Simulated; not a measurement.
## Single-point calculation, with input and output: Ga₂SbN

Ga₂SbN (P-4m2, 4 atoms in the cell), computed with DFT, PBE, plane waves, PAW, no spin polarisation.

The structure was built on a prototype by a generator; it need not be a known phase. The geometry comes from this level: r2SCAN. It belongs to a series of runs on one base structure; here: scf.occupations = fermi_dirac 0.001. Figures and captions count atoms from 1; the log counts them from 0 in places.

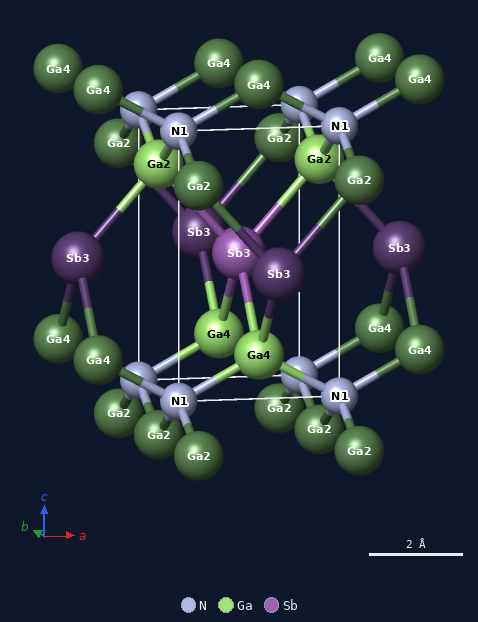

Fig. 1: The input geometry (ball-and-stick view of the cell of the calculation, seen slightly off an axis; neighbours outside the cell are drawn fainter; atoms are numbered from 1 in the order of the input). An atom can appear more than once, as a periodic image. Near neighbours in the periodic cell (some may lie outside the picture): N has 4 Ga at 2.03 Å; Ga has 2 N at 2.03 Å and 2 Sb at 2.68 Å; Sb has 4 Ga at 2.68 Å.

Input file:
```yaml
crystal:
  lattice:
    - [3.5796136431, 0.0, 0.0]
    - [0.0, 3.5796136431, 0.0]
    - [0.0, 0.0, 5.8943730354]
  atoms:
    - { symbol: "N", position: [0.0, 0.0, 0.0] }
    - { symbol: Ga, position: [0.0, 0.5, 0.8374905269] }
    - { symbol: Sb, position: [0.5, 0.5, 0.5] }
    - { symbol: Ga, position: [0.5, 0.0, 0.1625094731] }
kpoints:
  mp_grid: { grid: [6, 6, 4] }
hamiltonian:
  xc: pbe
scf:
  occupations: { method: fermi_dirac, width: 0.001 }
  n_extra_bands: 5
output:
  forces: true
  stress: true
  eigenvalues: true
```

Launch command:
```bash
dft run input.yaml --threads 4 --pin off --max-ram 3686MiB --backend cpu --events-out ev --progress --plain --runs-dir out
```

Log:
```
scf.n_extra_bands = 5 over 23 filled bands (N_el = 46.0): the run solves 28 bands
Engine: dft, aarch64-unknown-linux-gnu
Pseudopotentials: kind: paw
Pseudopotential: N, paw, valence charge 5, recommended cutoff 420 eV (normal), N.paw
Pseudopotential: Ga, paw, valence charge 13, recommended cutoff 420 eV (normal), Ga.paw
Pseudopotential: Sb, paw, valence charge 15, recommended cutoff 420 eV (normal), Sb.paw
Functional definition: PBE
  parameter kappa = 0.804
  parameter beta = 0.06672455060314922
  exchange = pbe_x(kappa = kappa, mu = beta*pi^2/3)
  correlation = pbe_c(beta = beta)
Crystal: 4 atoms, lattice volume = 75.528 Å³
Basis set: ecut = 420 eV, 1487 PW (Γ), exchange–correlation on 48×48×80 points (8 copies of the dense FFT grid, shifted against one another)
Bands: 28, of which v1, the nominal top of the filled ones, is band 23 counted from 1 (22 counted from 0)
Symmetry: 8 space group operations
Space group: P-4m2 (ITA 115), of the structure as read, at distance tolerance 4.2e-5 Å
k-points: 30 of 144 (time reversal used)
Non-local potential: N, projectors of the file, l = 0: 2, l = 1: 2, l = 2: 1
Non-local potential: Ga, projectors of the file, l = 0: 2, l = 1: 2, l = 2: 3, l = 3: 1
Non-local potential: Sb, projectors of the file, l = 0: 2, l = 1: 2, l = 2: 2, l = 3: 2
PAW form: soft (Blöchl's): semilocal exchange-correlation on the pseudo side does not see the compensation charge
PAW one-centre angular grid: N, 110 points (default); XC on 64 Gauss nodes
PAW one-centre angular grid: Ga, 590 points (default); XC on 64 Gauss nodes
PAW one-centre angular grid: Sb, 590 points (default); XC on 64 Gauss nodes
Initial density: superposition of atomic densities (neutral atoms: chi_scale 0, normalization atom), corrected by the library's trained network
Initial wavefunctions: pseudopotential atomic-orbital guess
Functional: x = pbe(κ = 0.804, μ = 0.2195149727645171), c = pbe(β = 0.06672455060314922)
SCF iter   1: F=—  HF=-14433.959495 eV  |F-HF|=—  |Δ(HF+E_count)|=         —  Δρ=3.42e-3  dr2=9.69e-3  ethr=1.77e-3  ⟨swp⟩=6.2  Hψ=3962  notcnv=0
preconditioner: auto → Resta (q_TF=auto, 2.512 Å⁻¹)  ε∞=4.1  [insulator: Δε(μ)=0.079 eV  Ē_g=14.513 eV  σ=0.001 eV  W_gap=0.50  n_scr=20 (ndim 8)  ℏωp=25.6 eV  f_vac=0.008  D(μ)=13.89/eV (n_scr^D=246)  ε∞_Penn≈4.1]
SCF iter   2: F=—  HF=-14433.957796 eV  |F-HF|=—  |Δ(HF+E_count)|=   1.70e-3  Δρ=1.70e-3  dr2=2.44e-3  ethr=2.11e-5  ⟨swp⟩=2.8  Hψ=1815  notcnv=0  defer=32
SCF iter   3: F=—  HF=-14433.957840 eV  |F-HF|=—  |Δ(HF+E_count)|=   4.41e-5  Δρ=4.42e-4  dr2=1.04e-4  ethr=5.31e-6  ⟨swp⟩=3.5  Hψ=1635  notcnv=0  defer=32
SCF iter   4: F=—  HF=-14433.957844 eV  |F-HF|=—  |Δ(HF+E_count)|=   3.66e-6  Δρ=1.54e-4  dr2=1.65e-5  ethr=2.26e-7  ⟨swp⟩=2.0  Hψ=1617  notcnv=0  defer=32
SCF iter   5: F=—  HF=-14433.957775 eV  |F-HF|=—  |Δ(HF+E_count)|=   6.94e-5  Δρ=7.48e-5  dr2=2.56e-6  ethr=3.58e-8  ⟨swp⟩=2.0  Hψ=1616  notcnv=0  defer=32
SCF iter   6: F=—  HF=-14433.957773 eV  |F-HF|=—  |Δ(HF+E_count)|=   1.70e-6  Δρ=2.47e-5  dr2=5.46e-7  ethr=5.56e-9  ⟨swp⟩=2.0  Hψ=1466  notcnv=0  defer=32
SCF iter   7: F=-14433.957773 eV  HF=-14433.957773 eV  |F-HF|=2.39e-8  |Δ(HF+E_count)|=   3.93e-7  Δρ=5.82e-6  dr2=3.05e-8  ethr=2.17e-10  ⟨swp⟩=6.4  Hψ=4107  notcnv=0
SCF 1 converged in 7 iterations: F = -14433.957773 eV  dr2 = 3.05e-8
  greatest PAW one-centre occupation: 0.996 electrons in one spin orbital (limit 2), on the Sb atom at site 2 (counted from 0), in its partial waves of l = 2
SCF converged after 7 iterations
Free energy (F): -14433.957773 eV
Harris-Foulkes:  -14433.957773 eV  (|F-HF|=2.39e-8)
Internal energy: -14433.957735 eV  (E = F + TS)
E sigma→0 (E₀):  -14433.957754 eV
Entropy (-TS):   -0.000039 eV (-0.010 meV/atom)
Fermi energy:    9.987336 eV
--- Per-component energies (eV) ---
  E_band       = -247.086152
  E_kinetic    = 566.506820
  E_local      = -5670.268550  (includes V_loc(G=0)·N_el)
  E_nonlocal   = 1260.562785
  E_hartree    = 2611.947830
  E_xc         = -335.661659
  E_vxc        = -287.339940  (∫ρ·V_xc dr)
  E_paw        = -8682.651265  (= ΣΔE_a)
  E_vpaw       = -1340.446346  (= ΣTr[D̂ρ^β])
  E_aug_tail   = -0.000103  (compensation charges beyond the density's cutoff)
  E_ewald      = -4184.393593
  E_smearing   = -0.000039  (= −TS)
  E_closure    = 0.000000  (closes the sum)
  Σ components = -14433.957773   (vs F -14433.957773, Δ=0.00e0)
--- Forces (eV/Å), atoms counted from 1 ---
  atom   1  N      0.00000000     0.00000000     0.00000000
  atom   2  Ga     0.00000000     0.00000000    -0.00073845
  atom   3  Sb     0.00000000     0.00000000     0.00000000
  atom   4  Ga    -0.00000000     0.00000000     0.00073845
  max |Σ_I F_I| component: 6.94e-17 eV/Å
--- Stress (GPa, compression-positive) ---
        2.680491       0.000000      -0.000000
        0.000000       2.680491       0.000000
       -0.000000       0.000000       3.509639
  P = ⅓ Tr σ = 2.9569 GPa (29.569 kbar)
--- Band table (eV; the first three rows and the last of 30) ---
  k-point 0: bands = ["-19.2690", "-19.2414", "-19.2414", "-19.2379", "-19.2248", "-6.9036", "-5.6232", "-5.6232", "-5.5909", "-5.5625", "-5.5171", "-5.4955", "-5.4895", "-5.4895", "-5.4245", "-4.8970", "-1.1928", "2.1154", "5.5511", "5.5511", "7.4353", "8.2596", "10.6803", "10.6803", "12.2566", "13.3416", "14.8397", "14.8397"]
  k-point 1: bands = ["-19.2689", "-19.2414", "-19.2414", "-19.2378", "-19.2247", "-6.8985", "-5.6197", "-5.6197", "-5.5892", "-5.5709", "-5.5155", "-5.4957", "-5.4936", "-5.4936", "-5.4243", "-4.8389", "-1.5234", "2.7997", "5.5899", "5.5899", "6.3117", "9.2621", "10.4610", "10.4610", "12.0881", "13.3983", "14.7554", "15.2336"]
  k-point 2: bands = ["-19.2689", "-19.2414", "-19.2414", "-19.2377", "-19.2247", "-6.8934", "-5.6160", "-5.6160", "-5.5878", "-5.5774", "-5.5150", "-5.4980", "-5.4980", "-5.4959", "-5.4241", "-4.7758", "-1.8046", "3.7342", "5.2704", "5.6300", "5.6300", "10.0926", "10.2626", "10.2626", "11.5312", "13.8141", "14.7030", "14.9914"]
  k-point 29: bands = ["-19.2527", "-19.2527", "-19.2457", "-19.2179", "-19.2090", "-6.5980", "-5.6530", "-5.5873", "-5.5789", "-5.5789", "-5.4930", "-5.4930", "-5.4439", "-5.4439", "-5.4257", "-3.9012", "1.4628", "2.4953", "2.4953", "5.4774", "5.6348", "5.6348", "5.7167", "12.1060", "12.1060", "12.6375", "13.2731", "14.1660"]
```

Summary:

```csv
quantity,value
outcome,converged
space group (tolerance 0.01 Å),P-4m2 (115)
electrons treated,46
free energy,−14433.9578 eV
Fermi energy,9.987 eV
band gap,none (metallic)
pressure,2.96 GPa
largest force (length of the vector),0.001 eV/Å
hardware,"4 threads of Arm Neoverse N1, 112 GiB of memory available, shared host"
wall time,2.7 s (CPU time 9.8 s)
peak memory,0.36 GiB
```

Notes:

Settings chosen away from the usual ones: scf.occupations = fermi_dirac 0.001.
